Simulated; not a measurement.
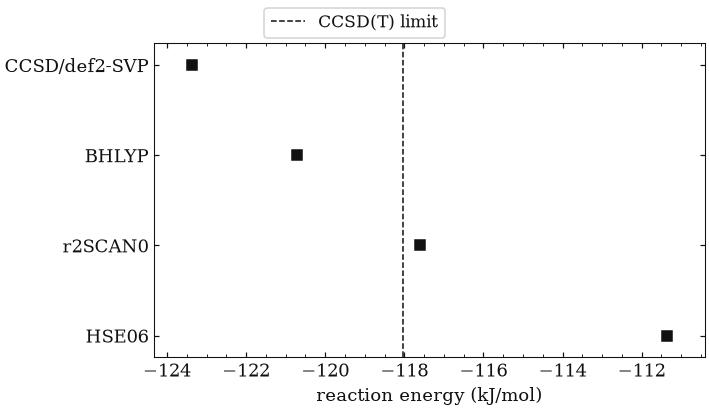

Electronic reaction energy of C₃H₇FZn (C[CH](C)[Zn][F]) + C₂H₆S (CSC) → CH₃FSZn (C[S][Zn][F]) + C₄H₁₀ (CC(C)C) (SMILES in brackets) at several levels (functionals in def2-TZVPP unless a basis is named), isolated molecules at PBE0-D4 triple-zeta geometries, minima by their frequencies, no zero-point or thermal terms. The line is frozen-core CCSD(T) at the basis limit (MP2 extrapolated from triple and quadruple zeta, plus CCSD(T) less MP2 in a smaller set). Choice of cores on heavy atoms: Zn/Cu 3s3p. The distance of CCSD/def2-SVP to the limit includes basis error. The limit lies 5.4 kJ/mol from CCSD(T)/def2-TZVPP, so the line itself is uncertain by a part of that.

> What range do the values span, the line included?

From −123.4 kJ/mol (CCSD/def2-SVP) to −111.4 kJ/mol (HSE06).

> Which level comes closest to the line (CCSD(T) limit), and which misses most?

Closest r2SCAN0 (−117.6 kJ/mol), against −118.0 kJ/mol; farthest HSE06 (−111.4 kJ/mol).

Caveats: no scalar relativity up to krypton; one conformer of each flexible molecule.
